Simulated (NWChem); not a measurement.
# AlH2SF (SMILES [F][AlH][SH]) at 6 levels

Wanted: a comparison of 6 runs (HF/STO-3G, HF/3-21G, HF/def2-SVP, BP86/6-311G**, B3LYP/6-31G*, B2PLYP/pcseg-1) of AlH2SF. 

Program for the calculation: NWChem 7.3.0.

## Step 1: The structure to begin with

AlH2SF: 5 atoms, total charge 0, spin state singlet. As SMILES, `[F][AlH][SH]`. The shape is that of a PBE0-D4/def2-TZVP optimisation. This is one conformer, not always the lowest.

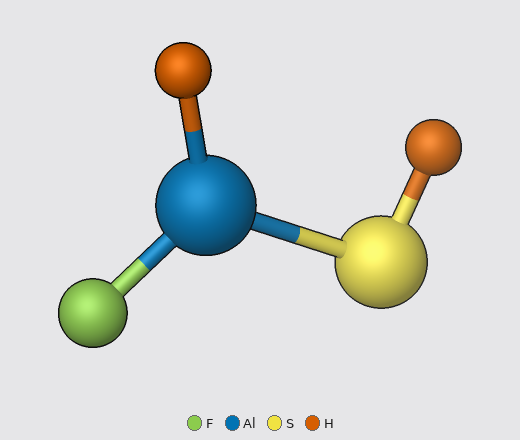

The structure, seen from a chosen angle (fluorine green, aluminium blue, sulfur yellow, hydrogen orange).

## Step 2: Energy and forces at HF/STO-3G (run 1)

run.py reads:

```python
from ase import Atoms
from ase.calculators.nwchem import NWChem

atoms = Atoms(['F', 'Al', 'S', 'H', 'H'], positions=[
    [-1.203500, -1.535800, 0.877500],
    [-0.513900, -0.309100, 0.024800],
    [1.536100, 0.182600, 0.533500],
    [-1.341100, 0.430400, -1.085200],
    [1.572300, 1.158200, -0.392100],
])

calc = NWChem(
    label='run',
    theory='scf',
    memory='2200 mb',
    basis='STO-3G',
    basispar='spherical bse',
    scf={'nopen': '0', 'rhf': None, 'thresh': '1e-08', 'maxiter': '80'},
)
atoms.calc = calc

forces = atoms.get_forces()
print("Total energy (eV):", round(atoms.get_potential_energy(), 6))
print("forces (eV/A):")
for s, f in zip(atoms.symbols, forces):
    print(f"{s:2s} {f[0]:10.5f} {f[1]:10.5f} {f[2]:10.5f}")
print("dipole (e A):", atoms.get_dipole_moment().round(4))
```

Run with:

```bash
$ export ASE_NWCHEM_COMMAND="nwchem PREFIX.nwi > PREFIX.nwo"
$ python run.py
```

Output:

```text
Total energy (eV): -19903.980637
forces (eV/A):
F     0.56904    1.06346   -0.75287
Al   -0.21438    0.17900   -0.27511
S    -1.81335    0.17874   -1.04346
H     1.22292   -1.02716    1.57701
H     0.23577   -0.39405    0.49442
dipole (e A): [-0.1662  0.1621 -0.2362]
```

The calculator wrote run.nwi:

```
title "run"

permanent_dir run

scratch_dir run

start run

geometry units angstrom nocenter noautosym noautoz
  F  -1.2035000000000000e+00 -1.5358000000000001e+00 8.7749999999999995e-01
  Al -5.1390000000000002e-01 -3.0909999999999999e-01 2.4799999999999999e-02
  S  1.5361000000000000e+00 1.8260000000000001e-01 5.3349999999999997e-01
  H  -1.3411000000000000e+00 4.3040000000000000e-01 -1.0851999999999999e+00
  H  1.5723000000000000e+00 1.1581999999999999e+00 -3.9210000000000000e-01
end

memory 2200 mb

basis spherical bse noprint
   * library STO-3G
end

scf
  nopen 0
  rhf
  thresh 1e-08
  maxiter 80
end

task scf gradient
```

run.nwo:

```text
Northwest Computational Chemistry Package (NWChem) 7.3.0
             --------------------------------------------------------

           Job information
           ---------------

    nwchem branch   = 7.3.0
    use scalapack   = T
    input           = run.nwi
    prefix          = run.
    data base       = run/run.db
    status          = startup
    nproc           =        1

           Memory information
           ------------------

    heap     =     72089598 doubles =      550.0 Mbytes
    stack    =     72089595 doubles =      550.0 Mbytes
    global   =    144179200 doubles =     1100.0 Mbytes (distinct from heap & stack)
    total    =    288358393 doubles =     2200.0 Mbytes
    verify   = yes
    hardfail = no

[... 116 lines left out ...]
 Total energy =    -730.562600
[... 1 line left out ...]
 2-e energy   =     424.467524
[... 8 lines left out ...]
 Convergence threshold     :          1.000E-08
[... 12 lines left out ...]
       Final RHF  results
[... 3 lines left out ...]
      One-electron energy =  -1284.319651635580
[... 1 line left out ...]
 Nuclear repulsion energy =    130.763171485156
[... 33 lines left out ...]
                       ROHF Final Molecular Orbital Analysis
[... 166 lines left out ...]
    atom               coordinates                        gradient
                 x          y          z           x          y          z
   1 F      -2.274285  -2.902241   1.658235   -0.011066  -0.020681   0.014641
   2 Al     -0.971130  -0.584114   0.046865    0.004169  -0.003481   0.005350
   3 S       2.902808   0.345064   1.008169    0.035264  -0.003476   0.020292
   4 H      -2.534312   0.813338  -2.050731   -0.023782   0.019975  -0.030668
   5 H       2.971216   2.188681  -0.740962   -0.004585   0.007663  -0.009615

                 ----------------------------------------
                 |  Time  |  1-e(secs)   |  2-e(secs)   |
                 ----------------------------------------
                 |  CPU   |       0.00   |       0.38   |
                 ----------------------------------------
                 |  WALL  |       0.00   |       0.38   |
                 ----------------------------------------

 Task  times  cpu:        1.1s     wall:        1.1s
 Total times  cpu:        1.1s     wall:        1.1s
```

It took 2.2 s on 1 thread of Intel Xeon Platinum 8375C at 2.90GHz (Ice Lake), shared host; peak memory 0.1 GiB.

## Step 3: Energy and gradient at HF/3-21G (run 2)

alfh2s.nw reads:

```
start alfh2s
memory 2200 mb

geometry noautosym nocenter noautoz
  F    -1.203500   -1.535800    0.877500
  Al   -0.513900   -0.309100    0.024800
  S     1.536100    0.182600    0.533500
  H    -1.341100    0.430400   -1.085200
  H     1.572300    1.158200   -0.392100
end

basis spherical bse
  * library 3-21G
end

scf
  singlet
  rhf
  thresh 1e-08
  maxiter 80
  print low
end

task scf gradient
```

Run with:

```bash
$ nwchem alfh2s.nw > alfh2s.out
```

Output:

```text
[...]
  functions       =    39
[...]
  wavefunction    = RHF
[...]
         Total SCF energy =   -736.319712075287
      One-electron energy =  -1283.766365279040
      Two-electron energy =    416.683481718597
 Nuclear repulsion energy =    130.763171485156
        Time for solution =      0.8s
[...]
                         RHF ENERGY GRADIENTS
    atom               coordinates                        gradient
                 x          y          z           x          y          z
   1 F      -2.274285  -2.902241   1.658235    0.003842   0.003670  -0.001702
   2 Al     -0.971130  -0.584114   0.046865    0.022864   0.009827   0.001475
   3 S       2.902808   0.345064   1.008169   -0.017970  -0.005951  -0.002866
   4 H      -2.534312   0.813338  -2.050731    0.000481  -0.001289   0.001479
   5 H       2.971216   2.188681  -0.740962   -0.009216  -0.006257   0.001614
 Task  times  cpu:        1.3s     wall:        1.3s
 Total times  cpu:        1.4s     wall:        1.4s
```

Run time: 1.9 s. Hardware: 1 thread of Intel Xeon Platinum 8375C at 2.90GHz (Ice Lake), shared host; peak memory 0.099 GiB.

## Step 4: Energy and gradient at HF/def2-SVP (run 3)

a.nw reads:

```
start a
title "AlFH2S gradient"
memory total 2200 mb

geometry units angstrom noautosym nocenter noautoz
  F    -1.203500   -1.535800    0.877500
  Al   -0.513900   -0.309100    0.024800
  S     1.536100    0.182600    0.533500
  H    -1.341100    0.430400   -1.085200
  H     1.572300    1.158200   -0.392100
end

basis spherical bse
  * library def2-SVP
end

scf
  thresh 1e-08
  maxiter 80
  noprint "final vectors analysis"
end

task scf gradient
```

Run with:

```bash
$ nwchem a.nw > a.out
```

Output:

```text
[...]
  functions       =    60
[...]
  wavefunction    = RHF
[...]
         Total SCF energy =   -739.886310753199
      One-electron energy =  -1288.185144124412
      Two-electron energy =    417.535661886057
 Nuclear repulsion energy =    130.763171485156
        Time for solution =      3.4s
[...]
                         RHF ENERGY GRADIENTS
    atom               coordinates                        gradient
                 x          y          z           x          y          z
   1 F      -2.274285  -2.902241   1.658235    0.001873   0.002133  -0.001164
   2 Al     -0.971130  -0.584114   0.046865    0.002193  -0.000837   0.001857
   3 S       2.902808   0.345064   1.008169    0.000146  -0.004391   0.004323
   4 H      -2.534312   0.813338  -2.050731   -0.001558   0.001118  -0.001821
   5 H       2.971216   2.188681  -0.740962   -0.002654   0.001977  -0.003194
[...]
```

It took 6.3 s on 1 thread of Intel Xeon Platinum 8375C at 2.90GHz (Ice Lake), shared host; peak memory 0.1 GiB.

Runs 4 to 5 aren't shown in full; the table further down has their settings and results.

## Step 5: A single-point energy at B2PLYP/pcseg-1 (run 6)

alfh2s.nw reads:

```
echo
start alfh2s
title "AlFH2S energy"
memory 2200 mb
geometry units angstroms noautosym nocenter noautoz
  F     -1.203500    -1.535800     0.877500
  Al    -0.513900    -0.309100     0.024800
  S      1.536100     0.182600     0.533500
  H     -1.341100     0.430400    -1.085200
  H      1.572300     1.158200    -0.392100
end
basis "ao basis" spherical bse
  * library pcseg-1
end
dft
  xc hfexch 0.53 becke88 0.47 lyp 0.73 mp2 0.27
  dftmp2 semidirect
  grid xfine
  convergence energy 1e-08
  maxiter 100
  mulliken
end
mp2
  freeze core 11
end
task dft energy
```

Run with:

```bash
$ nwchem alfh2s.nw > alfh2s.out
```

Output:

```text
[...]
          Wavefunction type:  closed shell.
          No. of atoms     :     5
          No. of electrons :    40
[...]
          Charge           :     0
          Spin multiplicity:     1
[...]
          AO basis - number of functions:    60
[...]
              XC Information
              --------------
                     Hartree-Fock (Exact) Exchange  0.530
                    Becke 1988 Exchange Functional  0.470
              Lee-Yang-Parr Correlation Functional  0.730
[...]
 d= 0,ls=0.0,diis     1   -741.1960787989 -8.72D+02  1.51D-02  5.23D-01     1.7
[...]
 d= 0,ls=0.0,diis     8   -741.2613116064 -5.74D-09  1.63D-06  5.10D-09    11.0
         Total DFT energy =     -741.261311606407
      One electron energy =    -1288.547491299992
           Coulomb energy =      471.702740090648
    Exchange-Corr. energy =      -55.179731882219
 Nuclear repulsion energy =      130.763171485156
[...]
      Total Density - Mulliken Population Analysis
     ---------------------------------------------
    Atom       Charge   Shell Charges
 -----------   ------   -------------------------------------------------------
    1 F    9     9.56   2.00  0.93  1.02  3.44  2.17  0.01
    2 Al  13    12.01   2.00  2.00  0.72  0.07  5.99  1.03  0.02  0.19
    3 S   16    16.36   2.00  2.00  1.19  0.67  5.99  3.28  1.19  0.05
    4 H    1     1.19   0.75  0.43  0.01
    5 H    1     0.89   0.72  0.15  0.02
[...]
  Basis functions       =     60
[...]
```

Run time: 13 s. Hardware: 1 thread of Intel Xeon Platinum 8375C at 2.90GHz (Ice Lake), shared host; peak memory 0.14 GiB.

## Step 6: Overview of the runs

```csv
run,level,iteration cap,module,energy (Eh),dipole moment (D),largest force (eV/Å),wall time
1,HF/STO-3G,80,scf,-731.457803,1.59,2.244,2.2 s
2,HF/3-21G,80,scf,-736.319712,–,1.282,1.9 s
3,HF/def2-SVP,80,scf,-739.886311,2.25,0.317,6.3 s
4,BP86/6-311G**,100,dft,-741.877858,–,1.179,24 s
5,B3LYP/6-31G* (spherical functions),100,dft,-741.770698,1.98,0.339,17 s
6,B2PLYP/pcseg-1,100,dft,-741.383568,2.42,–,13 s
```

## Step 7: Results

| quantity | value |
| --- | --- |
| run 6: total energy | -741.38357 Eh |
| run 6: dipole moment (SCF part) | 2.42 D |
| run 6: HOMO energy (SCF part's orbitals) | -9.11 eV |
| run 6: LUMO energy (SCF part's orbitals) | -0.08 eV |
| run 6: HOMO–LUMO gap (SCF part's orbitals) | 9.03 eV |

Over runs 1, 3, 5, 6 the dipole moment (its size) runs from 1.59 D (HF/STO-3G) to 2.42 D (B2PLYP/pcseg-1). The two ends differ in method and basis. A double hybrid's value is that of its SCF part. Over runs 1, 5, 6 the HOMO–LUMO gap runs from 6.64 eV (B3LYP/6-31G*) to 15.92 eV (HF/STO-3G). Totals of different functionals can't be ranked against each other. In run 1 the basis is minimal, so the values are rough. All runs together took 65 s, the longest 24 s.
